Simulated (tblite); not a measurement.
**Geometry relaxation, with input and output: C7H10N2Si (part 1 of 4)**

The run: geometry relaxation of C7H10N2Si. Method and program: GFN2-xTB geometry optimisation, gas phase (tblite 0.8.0).

It belongs to a series of runs on one base structure; here: NH inserted into a Si-C bond.

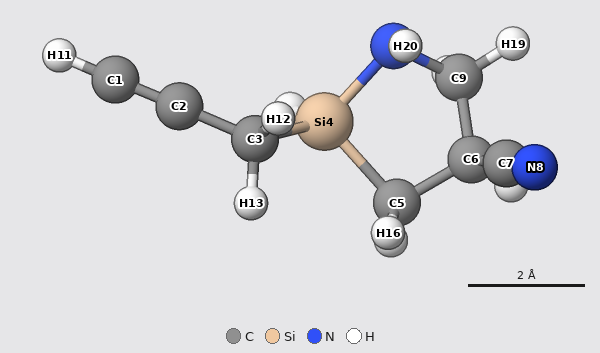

**Figure 1.** The starting structure (ball-and-stick view, seen at a tilt; atoms are numbered from 1 in the order of the input). Bond lengths as drawn: C–C 1.22 to 1.50 Å, C–H 1.07 to 1.13 Å, C–N 1.15 to 1.45 Å, C–Si 1.83 to 1.89 Å, H–N 1.04 Å, H–Si 1.47 Å and N–Si 1.82 Å.

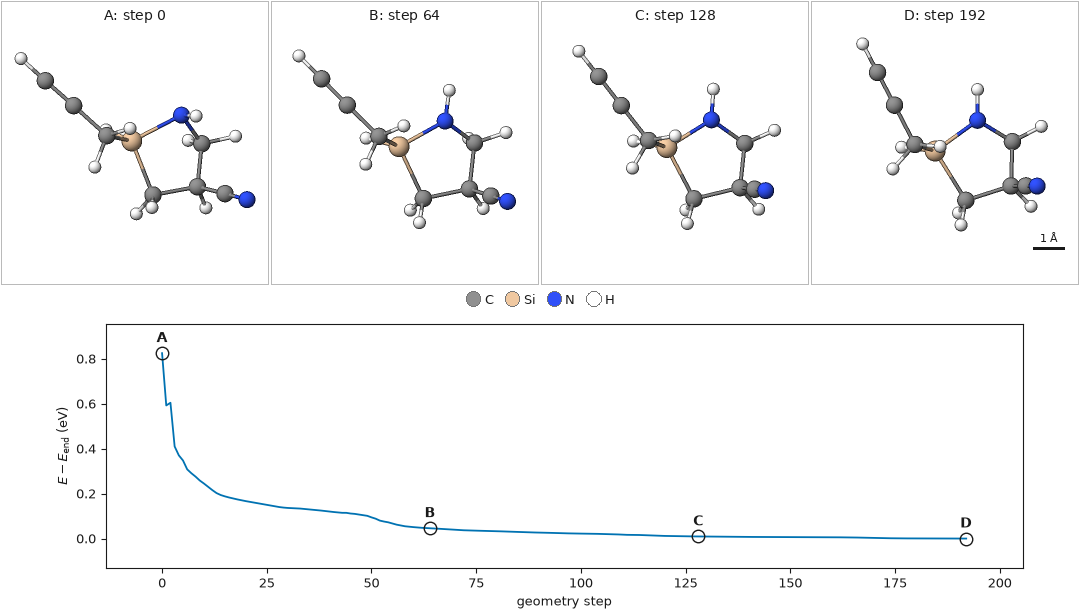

**Figure 2.** Frames of the relaxation (ball-and-stick view, seen at a tilt) above the curves, on which the letters mark them (steps are counted from 0).

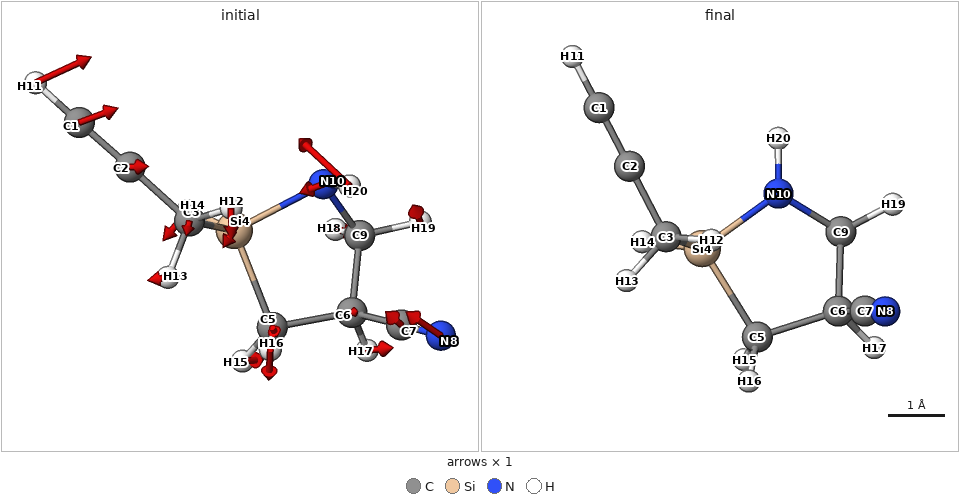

**Figure 3.** Before (left) and after (right) the relaxation, at one scale (ball-and-stick view, seen at a tilt). The red arrows give the displacements, at true length. The largest move after the best rigid fit is that of H20, 1.81 Å. By element the largest moves are H 1.81 Å, N 0.95 Å, C 0.81 Å, Si 0.40 Å. Distances before and after: Si4–N10 1.816 → 1.717 Å, C3–Si4 1.832 → 1.904 Å, C6–C9 1.493 → 1.536 Å, C5–C6 1.495 → 1.535 Å. Among the angles that change: Si4–N10–H20 109.8° → 126.2°, Si4–N10–C9 98.1° → 114.4°, Si4–C5–H16 104.0° → 115.3°. Over 192 geometry steps the energy falls by 0.825 eV. Largest force component: 1.9 eV/Å at the start, 0.007 eV/Å at the end. (Atoms are counted from 1 in the order of the input.)

These pictures come from the run below.

The input
```
{"job": {"kind": "relax", "xc": "GFN2-xTB", "basis": "xTB"}, "charge": 0, "multiplicity": 1}
C      4.123300     1.280900    -0.278900
C      2.990200     1.001200    -0.631400
C      1.650300     0.652800    -1.059000
Si     0.658400    -0.210700     0.216900
C     -0.602100    -1.325800    -0.634600
C     -1.884600    -0.844100    -0.035700
C     -2.673100    -0.012500    -0.920400
N     -3.307500     0.633000    -1.626600
C     -1.593000    -0.132900     1.244300
N     -0.564600     0.860900     1.025400
H      5.111700     1.554600     0.019300
H      1.117500     1.571900    -1.443100
H      1.690000    -0.043000    -1.934100
H      1.436700    -0.947500     1.216300
H     -0.385800    -2.376000    -0.532400
H     -0.595100    -0.979500    -1.697700
H     -2.465800    -1.756100     0.233400
H     -1.257400    -0.832100     2.044300
H     -2.540600     0.341800     1.624400
H     -0.913800     1.573800     0.347200
```

The first line tells a small driver script what to run in tblite; the rest is the geometry in Å.

Launched with:
```bash
OMP_NUM_THREADS=1 python <driver script> task.json out
```

What the program printed
```
step      E/eV     max force
  0    -749.27752    2.445
  1    -749.51016    4.848
  2    -749.49821    4.617
  3    -749.69251    0.858
  4    -749.73225    0.598
  5    -749.75514    3.188
  6    -749.79458    0.984
  7    -749.81189    0.409
  8    -749.82698    0.295
  9    -749.84417    0.497
 10    -749.85770    0.418
 11    -749.87221    0.324
 12    -749.88689    0.264
 13    -749.90007    0.348
 14    -749.90874    0.230
 15    -749.91471    0.179
 16    -749.91978    0.176
 17    -749.92424    0.195
 18    -749.92841    0.178
 19    -749.93235    0.178
 20    -749.93596    0.173
 21    -749.93923    0.196
 22    -749.94240    0.148
 23    -749.94564    0.164
 24    -749.94904    0.156
 25    -749.95240    0.208
 26    -749.95582    0.175
 27    -749.95926    0.154
 28    -749.96235    0.101
 29    -749.96463    0.097
 30    -749.96626    0.076
 31    -749.96723    0.070
 32    -749.96815    0.116
 33    -749.96906    0.090
 34    -749.97079    0.091
 35    -749.97213    0.086
 36    -749.97400    0.100
 37    -749.97583    0.114
 38    -749.97799    0.090
 39    -749.98024    0.107
 40    -749.98248    0.102
 41    -749.98442    0.095
 42    -749.98624    0.111
 43    -749.98796    0.159
 44    -749.98802    0.281
 45    -749.99106    0.129
 46    -749.99267    0.170
 47    -749.99540    0.268
 48    -749.99809    0.223
 49    -750.00134    0.576
 50    -750.00816    0.192
 51    -750.01410    0.333
 52    -750.02258    0.242
 53    -750.02681    0.147
 54    -750.03020    0.644
 55    -750.03520    0.386
 56    -750.04062    0.134
 57    -750.04412    0.200
 58    -750.04779    0.294
 59    -750.04990    0.163
 60    -750.05156    0.088
 61    -750.05324    0.082
 62    -750.05465    0.075
 63    -750.05556    0.078
 64    -750.05647    0.084
 65    -750.05759    0.076
 66    -750.05876    0.136
 67    -750.05981    0.068
 68    -750.06073    0.074
 69    -750.06183    0.071
 70    -750.06327    0.076
 71    -750.06467    0.107
 72    -750.06558    0.060
 73    -750.06623    0.078
 74    -750.06680    0.052
 75    -750.06735    0.049
 76    -750.06785    0.049
 77    -750.06828    0.044
 78    -750.06876    0.048
 79    -750.06933    0.086
 80    -750.06992    0.104
 81    -750.07045    0.097
 82    -750.07098    0.073
 83    -750.07157    0.057
 84    -750.07226    0.067
 85    -750.07302    0.070
 86    -750.07374    0.061
 87    -750.07440    0.052
 88    -750.07502    0.042
 89    -750.07549    0.046
 90    -750.07584    0.049
 91    -750.07622    0.051
 92    -750.07671    0.058
 93    -750.07729    0.065
 94    -750.07791    0.067
 95    -750.07846    0.054
 96    -750.07894    0.052
 97    -750.07941    0.042
 98    -750.07984    0.053
 99    -750.08017    0.042
100    -750.08041    0.029
101    -750.08061    0.032
102    -750.08083    0.036
103    -750.08114    0.045
104    -750.08158    0.052
105    -750.08209    0.056
106    -750.08257    0.122
107    -750.08296    0.140
108    -750.08354    0.124
109    -750.08424    0.277
110    -750.08514    0.123
111    -750.08592    0.079
112    -750.08615    0.074
113    -750.08638    0.047
114    -750.08664    0.045
115    -750.08739    0.101
116    -750.08807    0.107
117    -750.08890    0.072
118    -750.08961    0.053
119    -750.09028    0.054
120    -750.09078    0.064
121    -750.09115    0.089
122    -750.09147    0.054
123    -750.09178    0.038
124    -750.09212    0.047
125    -750.09237    0.039
126    -750.09269    0.052
127    -750.09294    0.039
128    -750.09314    0.027
129    -750.09329    0.034
130    -750.09343    0.044
131    -750.09361    0.051
132    -750.09383    0.065
133    -750.09406    0.031
134    -750.09426    0.040
135    -750.09444    0.029
136    -750.09463    0.034
137    -750.09483    0.055
138    -750.09500    0.051
139    -750.09513    0.045
140    -750.09524    0.024
141    -750.09531    0.019
142    -750.09537    0.036
143    -750.09542    0.036
144    -750.09548    0.039
145    -750.09557    0.029
146    -750.09567    0.028
147    -750.09574    0.022
148    -750.09579    0.024
149    -750.09584    0.022
150    -750.09592    0.030
151    -750.09602    0.040
152    -750.09614    0.040
153    -750.09623    0.025
154    -750.09630    0.027
155    -750.09636    0.022
156    -750.09644    0.032
157    -750.09654    0.031
158    -750.09663    0.024
159    -750.09671    0.020
160    -750.09680    0.033
161    -750.09691    0.046
162    -750.09704    0.045
163    -750.09719    0.034
164    -750.09739    0.037
165    -750.09762    0.039
166    -750.09799    0.074
167    -750.09844    0.075
168    -750.09897    0.095
169    -750.09944    0.065
170    -750.09992    0.062
171    -750.10026    0.068
172    -750.10061    0.044
173    -750.10088    0.032
174    -750.10118    0.042
175    -750.10146    0.054
176    -750.10165    0.036
177    -750.10174    0.087
178    -750.10181    0.023
179    -750.10187    0.016
180    -750.10194    0.042
181    -750.10202    0.052
182    -750.10209    0.044
183    -750.10216    0.027
184    -750.10222    0.014
185    -750.10227    0.016
186    -750.10232    0.019
187    -750.10236    0.012
188    -750.10239    0.011
189    -750.10243    0.024
190    -750.10245    0.019
191    -750.10248    0.018
192    -750.10249    0.008
```

Trajectory as extended XYZ (Å, eV, eV/Å), 40 of the 193 frames kept, from step=0 to step=192
```
20
Properties=species:S:1:pos:R:3:forces:R:3 step=0 energy=-749.27752
C     4.1233    1.2809   -0.2789   -1.6400  -0.3560  -0.5240
C     2.9902    1.0012   -0.6314    1.8270   0.4900   0.4340
C     1.6503    0.6528   -1.0590    0.6250   1.0230  -1.8310
Si    0.6584   -0.2107    0.2169   -0.7320   0.6080   1.9340
C    -0.6021   -1.3258   -0.6346    0.9950   1.1070  -1.5490
C    -1.8846   -0.8441   -0.0357   -1.5750  -1.8640   0.1510
C    -2.6731   -0.0125   -0.9204   -0.1420  -0.1140  -0.1620
N    -3.3075    0.6330   -1.6266    0.3790  -0.2310   0.3470
C    -1.5930   -0.1329    1.2443   -1.0820   1.1950   1.7220
N    -0.5646    0.8609    1.0254    0.9260  -0.6080  -1.2560
H     5.1117    1.5546    0.0193   -0.6860  -0.2140  -0.1830
H     1.1175    1.5719   -1.4431    0.6100  -0.6840   0.3920
H     1.6900   -0.0430   -1.9341    0.3410   0.5490   0.4530
H     1.4367   -0.9475    1.2163   -0.0700   0.1210   0.0850
H    -0.3858   -2.3760   -0.5324   -0.3430  -0.2060  -0.2230
H    -0.5951   -0.9795   -1.6977    0.0020  -0.9730   0.3590
H    -2.4658   -1.7561    0.2334   -0.3400   0.4780  -0.3040
H    -1.2574   -0.8321    2.0443   -0.0710   0.3760  -0.6170
H    -2.5406    0.3418    1.6244    0.6950  -0.1550  -0.1220
H    -0.9138    1.5738    0.3472    0.2800  -0.5410   0.8920
20
Properties=species:S:1:pos:R:3:forces:R:3 step=5 energy=-749.75514
C     4.1022    1.2814   -0.2880    1.0180   0.2760   0.3210
C     3.0052    1.0155   -0.6544   -0.9300  -0.1650  -0.3970
C     1.6798    0.6758   -1.0857    0.0910   0.1900  -0.3580
Si    0.6794   -0.1638    0.2552   -0.2940  -0.4370   0.0610
C    -0.5799   -1.2877   -0.6568   -0.0660   0.0010  -0.2390
C    -1.9220   -0.8996   -0.0198   -0.4130  -0.0650  -0.3080
C    -2.6884   -0.0489   -0.9192    1.5910  -1.9740   1.9330
N    -3.2748    0.6233   -1.6034   -1.3680   1.6540  -1.6690
C    -1.6243   -0.1070    1.2642   -0.1970  -0.0930   0.1730
N    -0.5501    0.8159    0.9960    0.0670   0.1310   0.1020
H     5.0715    1.5392    0.0127    0.0600  -0.0070   0.0430
H     1.1554    1.5679   -1.4351    0.1360   0.0880  -0.0230
H     1.7322   -0.0151   -1.9303    0.1860   0.0860  -0.0350
H     1.4352   -0.9376    1.2412   -0.0210   0.1530   0.0950
H    -0.4130   -2.3567   -0.5624    0.0260  -0.0240   0.0090
H    -0.5937   -1.0501   -1.7282   -0.0570  -0.1960   0.1390
H    -2.5332   -1.7779    0.2203   -0.0170   0.0560  -0.0750
H    -1.2624   -0.8069    2.0195   -0.0770  -0.0100   0.0650
H    -2.5303    0.3779    1.6450    0.1930   0.1320  -0.0410
H    -0.8938    1.5650    0.4069    0.0730   0.2040   0.2050
20
Properties=species:S:1:pos:R:3:forces:R:3 step=10 energy=-749.85770
C     4.1166    1.2923   -0.2873   -0.3120  -0.0590  -0.1260
C     3.0114    1.0339   -0.6761    0.3280   0.0640   0.2350
C     1.6840    0.6887   -1.1106    0.1130  -0.0070   0.0790
Si    0.6603   -0.1921    0.2362    0.1430   0.2330  -0.1640
C    -0.6050   -1.3025   -0.6721   -0.0130  -0.1490   0.1090
C    -1.9500   -0.9293   -0.0216    0.0400   0.1320   0.0660
C    -2.7003   -0.0865   -0.9108    0.1590  -0.1210   0.1830
N    -3.2572    0.6297   -1.6031   -0.2130   0.2350  -0.2730
C    -1.6402   -0.1141    1.2680    0.1120   0.0260  -0.0440
N    -0.5477    0.8015    1.0086    0.0410  -0.1430  -0.1440
H     5.0871    1.5373    0.0249   -0.0050   0.0010   0.0000
H     1.1821    1.5982   -1.4487   -0.0010  -0.0720  -0.0460
H     1.7800    0.0044   -1.9566   -0.0250   0.1080  -0.0580
H     1.4292   -0.9042    1.2699   -0.1090   0.1270  -0.1040
H    -0.4154   -2.3630   -0.5674   -0.0040  -0.2080   0.0960
H    -0.6098   -1.1008   -1.7417   -0.1520   0.0180  -0.0790
H    -2.5665   -1.7998    0.2099    0.0210  -0.0920   0.0750
H    -1.2841   -0.8081    2.0328   -0.1330  -0.0230   0.0150
H    -2.5096    0.4218    1.6493   -0.0710  -0.0330  -0.0610
H    -0.8702    1.6032    0.4742    0.0810  -0.0370   0.2430
20
Properties=species:S:1:pos:R:3:forces:R:3 step=15 energy=-749.91471
C     4.1356    1.3077   -0.2892    0.0050  -0.0070   0.0260
C     3.0273    1.0479   -0.6565   -0.0120  -0.0260  -0.0010
C     1.7140    0.7066   -1.1321   -0.0500  -0.0050  -0.0380
Si    0.6590   -0.1894    0.1696   -0.1010  -0.0680   0.0110
C    -0.6255   -1.3496   -0.6724   -0.0030   0.0800   0.0020
C    -1.9661   -0.9435   -0.0162    0.0720  -0.0070  -0.0310
C    -2.7102   -0.0899   -0.9119    0.0790  -0.0320  -0.0050
N    -3.2507    0.6332   -1.6165    0.0320  -0.0990   0.0770
C    -1.6431   -0.1196    1.2637   -0.0400  -0.0180  -0.0380
N    -0.5295    0.7604    0.9958   -0.0320   0.0330   0.0820
H     5.1037    1.5383    0.0376    0.0300   0.0280   0.0220
H     1.2088    1.6102   -1.4740   -0.0010   0.0780   0.0060
H     1.8220    0.0535   -1.9987    0.0550  -0.0180  -0.0490
H     1.3960   -0.8358    1.2587    0.0910  -0.0770  -0.0900
H    -0.4252   -2.4143   -0.5396   -0.0900   0.1510   0.0340
H    -0.6739   -1.1562   -1.7471   -0.0230  -0.1510   0.0310
H    -2.5765   -1.8220    0.2236    0.0040   0.1170   0.0320
H    -1.3414   -0.8172    2.0506    0.0210   0.0180  -0.0500
H    -2.5028    0.4477    1.6247   -0.0530  -0.0370  -0.0830
H    -0.8267    1.6425    0.6073    0.0140   0.0390   0.0610
20
Properties=species:S:1:pos:R:3:forces:R:3 step=20 energy=-749.93596
C     4.1394    1.3107   -0.2817    0.0510   0.0090   0.0460
C     3.0309    1.0461   -0.6467   -0.0970  -0.0090  -0.0550
C     1.7196    0.7152   -1.1494    0.0300   0.0360   0.0060
Si    0.6467   -0.1847    0.1436    0.0710   0.0230  -0.0180
C    -0.6361   -1.3549   -0.6741    0.0460  -0.0470  -0.0250
C    -1.9598   -0.9445   -0.0135   -0.0640  -0.0120  -0.0180
C    -2.6928   -0.1012   -0.9142   -0.1330   0.0930  -0.0590
N    -3.2477    0.6150   -1.6128   -0.0190   0.0140  -0.0620
C    -1.6498   -0.1184    1.2569   -0.0120   0.0190   0.0380
N    -0.5263    0.7517    1.0083    0.0570   0.0110   0.0010
H     5.1088    1.5455    0.0478   -0.0780  -0.0110  -0.0010
H     1.2251    1.6321   -1.4817    0.0450  -0.0350   0.0090
H     1.8544    0.0770   -2.0276   -0.0510   0.0360   0.0660
H     1.4118   -0.8346    1.2155    0.0520  -0.0820  -0.1100
H    -0.4497   -2.4103   -0.5051    0.0890  -0.0770   0.0980
H    -0.7100   -1.2254   -1.7549    0.0390   0.0020  -0.0090
H    -2.5837   -1.8052    0.2415   -0.0210  -0.0340   0.0010
H    -1.3632   -0.8177    2.0458    0.0010   0.0100   0.0520
H    -2.5231    0.4458    1.5857   -0.0100   0.0110   0.0260
H    -0.7997    1.6684    0.6940    0.0040   0.0450   0.0150
```

The GFN2-xTB geometry optimisation behind this (20 atoms in its input) needed 3.2 s of wall time on one thread of Arm Neoverse N1, with a peak memory of 0.18 GiB. The host was shared with other jobs.
